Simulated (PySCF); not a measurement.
NMR shielding calculation, with input and output: C2H7As

The run: NMR shielding calculation of C2H7As, SMILES CC[AsH2]. Method and program: GIAO PBE0/pcSseg-1 NMR shielding, non-relativistic, gas phase (PySCF 2.14.0).

The geometry comes from this level: GFN2-xTB. Figures and captions count atoms from 1; the log counts them from 0 in places.

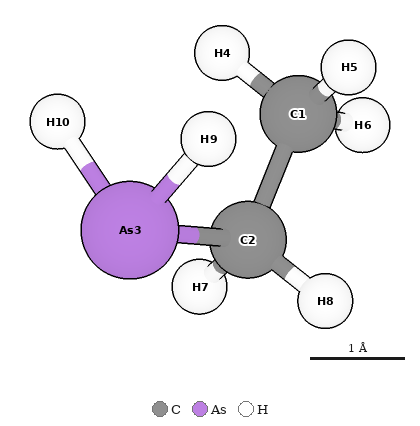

**Figure 1.** The input geometry (ball-and-stick view, seen at a tilt; atoms are numbered from 1 in the order of the input). Bond lengths as drawn: As–C 1.98 Å, As–H 1.50 Å, C–C 1.52 Å and C–H 1.09 Å.

**The input**
```
{"job": {"kind": "nmr", "xc": "PBE0", "basis": "pcSseg-1"}, "charge": 0, "multiplicity": 1}
C     -0.854342     0.585133    -0.312093
C     -0.182942    -0.767769    -0.134292
As     1.647160    -0.683545     0.627073
H     -0.941546     1.097805     0.645688
H     -0.271350     1.216802    -0.982127
H     -1.853864     0.474612    -0.732054
H     -0.786415    -1.403566     0.521551
H     -0.118233    -1.284545    -1.097262
H      2.086334     0.455563    -0.251103
H      1.284081     0.314166     1.692092
```

The first line tells a small driver script what to run in PySCF; the rest is the geometry in Å.

Run on 1 CPU thread, shared host.

Run as:
```bash
OMP_NUM_THREADS=1 python <driver script> task.json out
```

**The program's output**
```
coarse grid: 35000 points
cycle   1  E = -2315.6329672607  dE = -8.278e-01  |g| = 7.157e-01  |ddm| = 2.686e+00
cycle   2  E = -2315.6238665174  dE =  9.101e-03  |g| = 5.759e-01  |ddm| = 5.749e-01
cycle   3  E = -2315.6631789123  dE = -3.931e-02  |g| = 1.291e-01  |ddm| = 4.367e-01
cycle   4  E = -2315.6670184625  dE = -3.840e-03  |g| = 3.170e-02  |ddm| = 1.396e-01
cycle   5  E = -2315.6672573708  dE = -2.389e-04  |g| = 5.222e-03  |ddm| = 2.573e-02
cycle   6  E = -2315.6672639658  dE = -6.595e-06  |g| = 8.581e-04  |ddm| = 6.507e-03
final grid: 73096 points
cycle   7  E = -2315.6673088437  dE = -7.023e-08  |g| = 9.246e-04  |ddm| = 3.142e-03
cycle   8  E = -2315.6673087860  dE =  5.771e-08  |g| = 1.099e-03  |ddm| = 1.937e-03
cycle   9  E = -2315.6673090792  dE = -2.932e-07  |g| = 7.195e-05  |ddm| = 9.689e-04
cycle  10  E = -2315.6673090800  dE = -8.413e-10  |g| = 1.057e-05  |ddm| = 6.840e-05
```

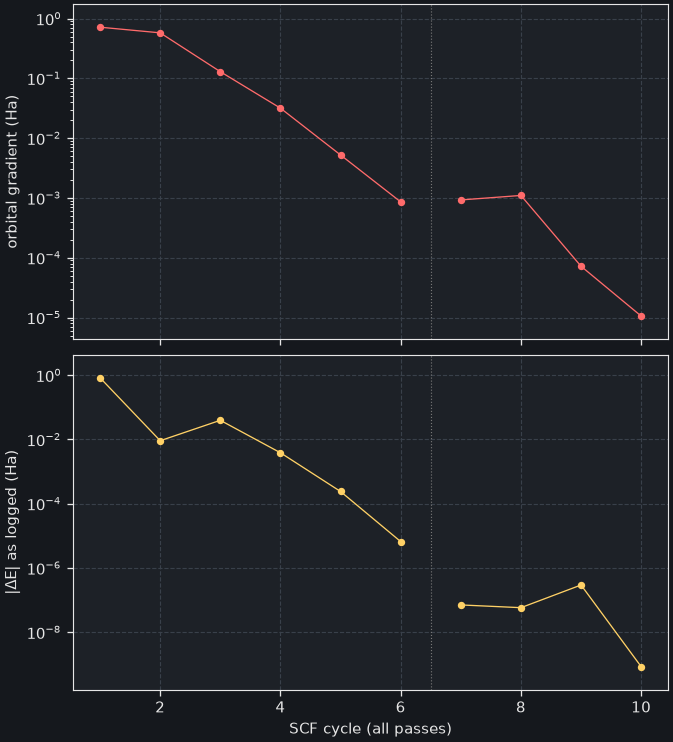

**Figure 2.** Convergence of the self-consistent field: orbital gradient and size of the energy change against the SCF cycle. The dotted line marks the change from a coarse to the final integration grid. The first 6 cycles use a coarse grid, the final grid takes over at cycle 7, and the field converges after 10 cycles in all.

```
converged SCF energy = -2315.6673090800

GIAO shielding tensors (ppm)
atom      isotropic    diamagn.    paramagn.     s11        s22        s33       span
  0 C      161.774     247.298     -85.524    143.390    154.229    187.701     44.311
  1 C      170.018     247.130     -77.112    164.272    164.791    180.991     16.719
  2 As    1629.489    2875.055   -1245.566   1460.303   1488.449   1939.715    479.412
  3 H       30.358      30.560      -0.202     26.145     29.095     35.832      9.687
  4 H       30.356      30.557      -0.201     26.148     29.088     35.831      9.683
  5 H       29.978      29.328       0.650     24.640     26.842     38.452     13.812
  6 H       30.320      30.011       0.310     24.765     28.721     37.474     12.708
  7 H       30.320      30.008       0.311     24.768     28.720     37.472     12.704
  8 H       28.846      29.497      -0.651     22.544     24.936     39.057     16.513
  9 H       28.847      29.497      -0.650     22.545     24.939     39.058     16.513
```

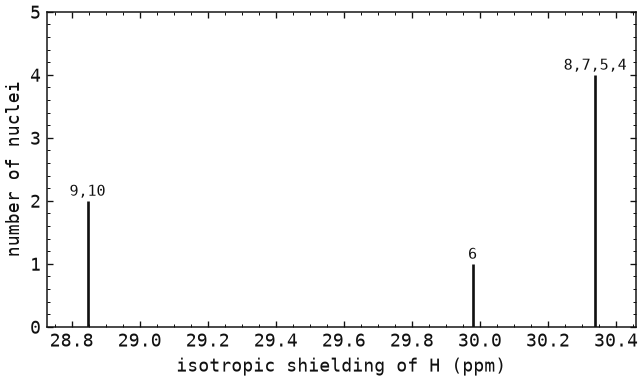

**Figure 3.** Isotropic shieldings of the hydrogen nuclei in this fixed geometry, labelled by atom number; shielding grows to the right, so chemical shift grows to the left. The least shielded is H9 (28.8 ppm), the most shielded H4 (30.4 ppm).

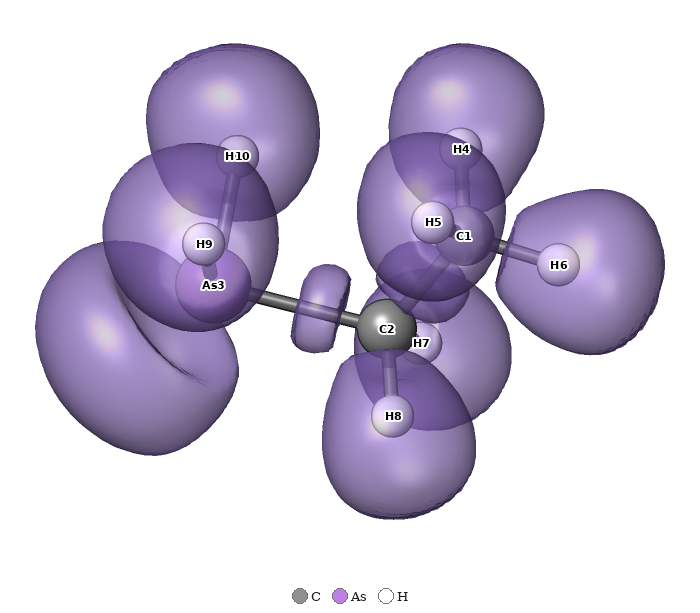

**Figure 4.** Isosurface of the electron localisation function at 0.75 (purple), seen at a tilt. Only the valence region is drawn (cores and ρ < 0.01 e/Å³ removed). Along the contacts the grid gives the following. C–As (1.98 Å): the ELF peaks at about 0.90 between the atoms, which marks localised, shared-pair bonding.

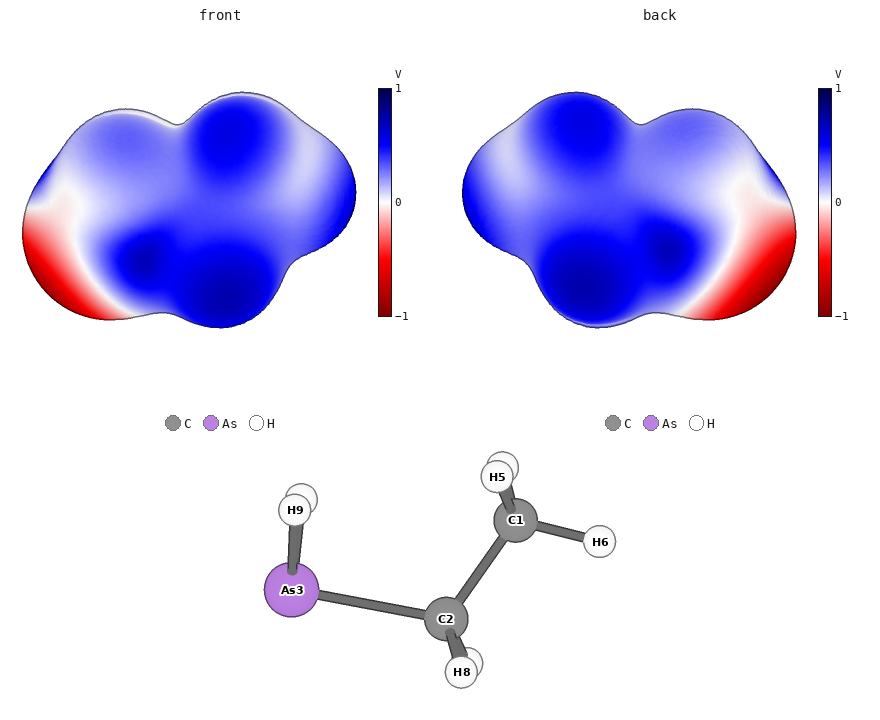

**Figure 5.** The molecular electrostatic potential painted on the density surface at 0.002 e/bohr³, seen face on and from behind; red is negative and blue positive. The bare structure is drawn below in the same view. Its dipole moment is 1.10 D.

**Results in brief**

- outcome: converged
- total energy: −2315.667309 hartree
- HOMO: −7.21 eV
- LUMO: 0.63 eV
- dipole moment: 1.10 D
- isotropic shielding, C: 161.8 to 170.0 ppm
- isotropic shielding, As: 1629.5 ppm
- isotropic shielding, H: 28.8 to 30.4 ppm
- wall time: 9.7 s
- peak memory: 0.5 GiB

**Notes**

Spin–orbit coupling is left out, which matters for the heavy atoms.

Hardware used: one thread of Intel Xeon Platinum 8488C. The machine was shared with other jobs.
